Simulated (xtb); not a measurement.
# Geometry relaxation of C2HClFSi (part 1 of 2)

- system: C2HClFSi, multiplicity 2
- method: GFN2-xTB (xtb 6.7.1)

The geometry comes from this level: GFN2-xTB.

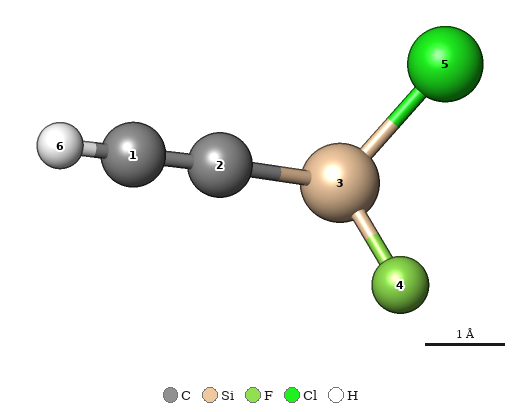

Figure 1. The input geometry (ball-and-stick view, seen at a tilt; atoms are numbered from 1 in the order of the input).

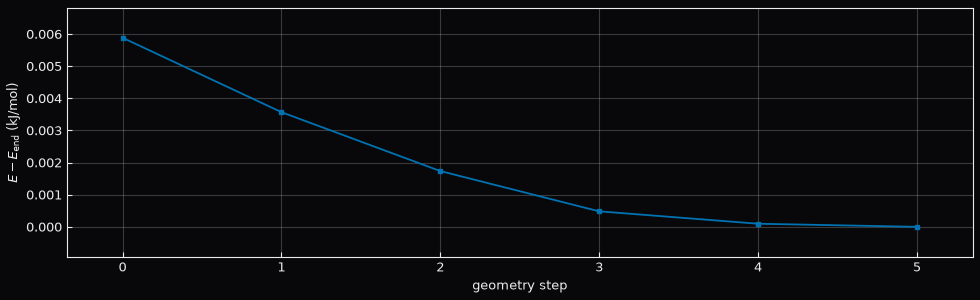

Figure 2. Progress of the relaxation, step by step (steps are counted from 0). The largest moves after the best rigid fit, 0.008 Å, are those of F4, Cl5 and H6. By element the largest moves are F 0.008 Å, H 0.008 Å, Cl 0.008 Å, C 0.007 Å, Si 0.004 Å. After 5 geometry steps the energy has fallen by 0.01 kJ/mol. (Atoms are counted from 1 in the order of the input.)

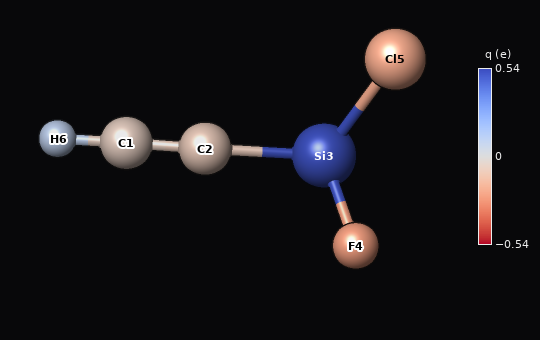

Figure 3. Mulliken charges, as the colour of each atom (ball-and-stick view, seen on its broad side; atoms are numbered from 1 in the order of the input). By element: C −0.08 to −0.07, Si +0.51, F −0.25, Cl −0.21 and H +0.10 e.

The input that produced these results follows, with the program's output.

## Input (start.xyz)
```
6

C     -1.72880     0.18921    -0.49260
C     -0.59041    -0.00790    -0.14846
Si     1.07636    -0.60357     0.31963
F      1.33289    -0.12465     1.84742
Cl     2.62282     0.11602    -0.75122
H     -2.71286     0.43088    -0.77477
```

## File .CHRG
```
0
```

## File .UHF
```
1
```

Launched with:
```bash
xtb start.xyz -o vtight --gfn2 | tee run.log
```

## Output
```
* xtb version 6.7.1
   ID    Z sym.   atoms
    1    6 C      1, 2
    2   14 Si     3
    3    9 F      4
    4   17 Cl     5
    5    1 H      6

           -------------------------------------------------
          |                Calculation Setup                |
           -------------------------------------------------

          program call               : xtb start.xyz -o vtight --gfn2
          coordinate file            : start.xyz
          omp threads                :                     1

           -------------------------------------------------
          |                 G F N 2 - x T B                 |
           -------------------------------------------------

      * Hamiltonian:
        H0-scaling (s, p, d)           1.850000    2.230000    2.230000
        zeta-weighting                 0.500000
      * Dispersion:
        s8                             2.700000
        a1                             0.520000
        a2                             5.000000
        s9                             5.000000
      * Repulsion:
        kExp                           1.500000    1.000000
        rExp                           1.000000
      * Coulomb:
        alpha                          2.000000
        third order                    shell-resolved
        anisotropic                    true
        a3                             3.000000
        a5                             4.000000
        cn-shift                       1.200000
        cn-exp                         4.000000
        max-rad                        5.000000

          ...................................................
          :                      SETUP                      :
          :.................................................:
          :  # basis functions                  33          :
          :  # atomic orbitals                  31          :
          :  # shells                           13          :
          :  # electrons                        27          :
          :  max. iterations                   250          :
          :  Hamiltonian                  GFN2-xTB          :
          :  restarted?                      false          :
          :  GBSA solvation                  false          :
          :  PC potential                    false          :
          :  electronic temp.          300.0000000     K    :
          :  accuracy                    1.0000000          :
          :  -> integral cutoff          0.2500000E+02      :
          :  -> integral neglect         0.1000000E-07      :
          :  -> SCF convergence          0.1000000E-05 Eh   :
          :  -> wf. convergence          0.1000000E-03 e    :
          :  Broyden damping             0.4000000          :
          :  net charge                          0          :
          :  unpaired electrons                  1          :
          ...................................................

 iter      E             dE          RMSdq      gap      omega  full diag
   1    -15.9181084 -0.159181E+02  0.907E+00    2.17       0.0  T
   2    -15.9275426 -0.943416E-02  0.530E+00    2.44       1.0  T
   3    -15.9278216 -0.279070E-03  0.999E-01    2.44       1.0  T
   4    -15.9285321 -0.710428E-03  0.718E-01    2.54       1.0  T
   5    -15.9294923 -0.960195E-03  0.498E-01    2.54       1.0  T
   6    -15.9301146 -0.622351E-03  0.263E-01    2.48       1.0  T
   7    -15.9300941  0.204723E-04  0.259E-01    2.53       1.0  T
   8    -15.9302464 -0.152228E-03  0.137E-01    2.48       1.0  T
   9    -15.9302856 -0.392119E-04  0.765E-02    2.51       1.0  T
  10    -15.9302922 -0.661615E-05  0.563E-02    2.51       1.0  T
  11    -15.9303002 -0.798021E-05  0.145E-02    2.50       2.8  T
  12    -15.9303007 -0.508434E-06  0.492E-03    2.50       8.3  T
  13    -15.9303007 -0.260937E-07  0.323E-03    2.50      12.7  T
  14    -15.9303007 -0.247042E-07  0.126E-03    2.50      32.3  T
  15    -15.9303007 -0.418496E-08  0.282E-04    2.50     144.5  T
  16    -15.9303007 -0.474145E-10  0.223E-04    2.50     182.9  T

   *** convergence criteria satisfied after 16 iterations ***

         #    Occupation            Energy/Eh            Energy/eV
      -------------------------------------------------------------
         1        2.0000           -1.0640129             -28.9533
       ...           ...                  ...                  ...
         8        2.0000           -0.5058016             -13.7636
         9        2.0000           -0.4626625             -12.5897
        10        2.0000           -0.4514688             -12.2851
        11        2.0000           -0.4464622             -12.1489
        12        2.0000           -0.4438227             -12.0770
        13        2.0000           -0.4410158             -12.0007
        14        1.0000           -0.3219582              -8.7609 (HOMO)
        15                         -0.2300432              -6.2598 (LUMO)
        16                         -0.2203023              -5.9947
        17                         -0.1424986              -3.8776
        18                         -0.1289996              -3.5103
        19                         -0.0890386              -2.4229
       ...                                ...                  ...
        31                          1.3209692              35.9454
      -------------------------------------------------------------
                  HL-Gap            0.0919149 Eh            2.5011 eV
             Fermi-level           -0.3287438 Eh           -8.9456 eV

 SCC (total)                   0 d,  0 h,  0 min,  0.011 sec
 SCC setup                      ...        0 min,  0.000 sec (  1.089%)
 Dispersion                     ...        0 min,  0.000 sec (  0.423%)
 classical contributions        ...        0 min,  0.000 sec (  0.158%)
 integral evaluation            ...        0 min,  0.002 sec ( 15.124%)
 iterations                     ...        0 min,  0.006 sec ( 56.417%)
 molecular gradient             ...        0 min,  0.003 sec ( 23.483%)
 printout                       ...        0 min,  0.000 sec (  2.749%)

         :::::::::::::::::::::::::::::::::::::::::::::::::::::
         ::                     SUMMARY                     ::
         :::::::::::::::::::::::::::::::::::::::::::::::::::::
         :: total energy             -15.763505985444 Eh    ::
         :: gradient norm              0.000440692229 Eh/a0 ::
         :: HOMO-LUMO gap              2.501132888758 eV    ::
         ::.................................................::
         :: SCC energy               -15.930299921015 Eh    ::
         :: -> isotropic ES            0.026379608799 Eh    ::
         :: -> anisotropic ES         -0.004870960998 Eh    ::
         :: -> anisotropic XC          0.006418453055 Eh    ::
         :: -> dispersion             -0.004165811423 Eh    ::
         :: repulsion energy           0.166793935571 Eh    ::
         :: add. restraining           0.000000000000 Eh    ::
         :: total charge              -0.000000000000 e     ::
         :::::::::::::::::::::::::::::::::::::::::::::::::::::

      -----------------------------------------------------------
     |                   =====================                   |
     |                        A N C O P T                        |
     |                   =====================                   |
     |               Approximate Normal Coordinate               |
     |                Rational Function Optimizer                |
      -----------------------------------------------------------
      -----------------------------------------------------------
     |                   =====================                   |
     |                        A N C O P T                        |
     |                   =====================                   |
     |               Approximate Normal Coordinate               |
     |                Rational Function Optimizer                |
      -----------------------------------------------------------

          ...................................................
          :                      SETUP                      :
          :.................................................:
          :   optimization level         verytight          :
          :   max. optcycles                   200          :
          :   ANC micro-cycles                  20          :
          :   degrees of freedom                12          :
          :.................................................:
          :   RF solver                   davidson          :
          :   write xtbopt.log                true          :
          :   linear?                        false          :
          :   energy convergence         0.1000000E-06 Eh   :
          :   grad. convergence          0.2000000E-03 Eh/α :
          :   maxmium RF displ.          1.0000000          :
          :   Hlow (freq-cutoff)         0.1000000E-01      :
          :   Hmax (freq-cutoff)         5.0000000          :
          :   S6 in model hess.         20.0000000          :
          ...................................................

generating ANC from exact Hessian ...
Using Lindh-Hessian (1995)
 Shifting diagonal of input Hessian by    1.0280322271563069E-002
 Lowest  eigenvalues of input Hessian
    0.000000    0.010000    0.000000    0.000000    0.000000    0.000000
    0.000000    0.010896    0.020028    0.035822    0.061866    0.099027
    0.254754    0.443710    0.641342    0.853243    1.522177    2.398489
 Highest eigenvalues
    0.254754    0.443710    0.641342    0.853243    1.522177    2.398489

........................................................................
.............................. CYCLE    1 ..............................
........................................................................

 iter      E             dE          RMSdq      gap      omega  full diag
   1    -15.9303007 -0.159303E+02  0.227E-05    2.50       0.0  T
   2    -15.9303007 -0.788702E-12  0.744E-06    2.50    5485.1  T
   3    -15.9303007 -0.300204E-12  0.736E-06    2.50    5547.2  T
     SCC iter.                  ...        0 min,  0.002 sec
     gradient                   ...        0 min,  0.003 sec
 * total energy  :   -15.7635060 Eh     change       -0.1399822E-09 Eh
   gradient norm :     0.0004277 Eh/α   predicted     0.0000000E+00 (-100.00%)
   displ. norm   :     0.0113051 α      lambda       -0.8199379E-06
   maximum displ.:     0.0099208 α      in ANC's #1, #2, #5, ...

........................................................................
.............................. CYCLE    2 ..............................
........................................................................

 iter      E             dE          RMSdq      gap      omega  full diag
   1    -15.9301294 -0.159301E+02  0.171E-02    2.50       0.0  T
   2    -15.9301294 -0.136074E-07  0.109E-02    2.50       3.8  T
   3    -15.9301294  0.266186E-07  0.296E-03    2.50      13.8  T
   4    -15.9301294  0.289284E-07  0.345E-03    2.50      11.8  T
   5    -15.9301295 -0.613371E-07  0.950E-04    2.50      43.0  T
   6    -15.9301295 -0.125497E-08  0.556E-04    2.50      73.4  T
     SCC iter.                  ...        0 min,  0.002 sec
     gradient                   ...        0 min,  0.003 sec
 * total energy  :   -15.7635069 Eh     change       -0.8903469E-06 Eh
   gradient norm :     0.0002977 Eh/α   predicted    -0.4107828E-06 ( -53.86%)
   displ. norm   :     0.0140020 α      lambda       -0.8621905E-06
   maximum displ.:     0.0131577 α      in ANC's #1, #5, #4, ...

........................................................................
.............................. CYCLE    3 ..............................
........................................................................

 iter      E             dE          RMSdq      gap      omega  full diag
   1    -15.9300911 -0.159301E+02  0.188E-02    2.50       0.0  T
   2    -15.9300911 -0.346845E-07  0.105E-02    2.50       3.9  T
   3    -15.9300911  0.109445E-08  0.340E-03    2.50      12.0  T
   4    -15.9300911 -0.903579E-09  0.157E-03    2.50      26.0  T
   5    -15.9300911 -0.628047E-08  0.940E-04    2.50      43.4  T
   6    -15.9300911 -0.278297E-08  0.599E-04    2.50      68.2  T
     SCC iter.                  ...        0 min,  0.002 sec
     gradient                   ...        0 min,  0.003 sec
 * total energy  :   -15.7635076 Eh     change       -0.6877515E-06 Eh
   gradient norm :     0.0003352 Eh/α   predicted    -0.4323652E-06 ( -37.13%)
   displ. norm   :     0.0148761 α      lambda       -0.7708414E-06
   maximum displ.:     0.0119714 α      in ANC's #1, #2, #5, ...

........................................................................
.............................. CYCLE    4 ..............................
........................................................................
```

Run time: the xtb run behind this (6 atoms in its input) took 0.12 s of wall time on one thread of Intel Xeon at 2.7 GHz. The host was shared with other jobs.
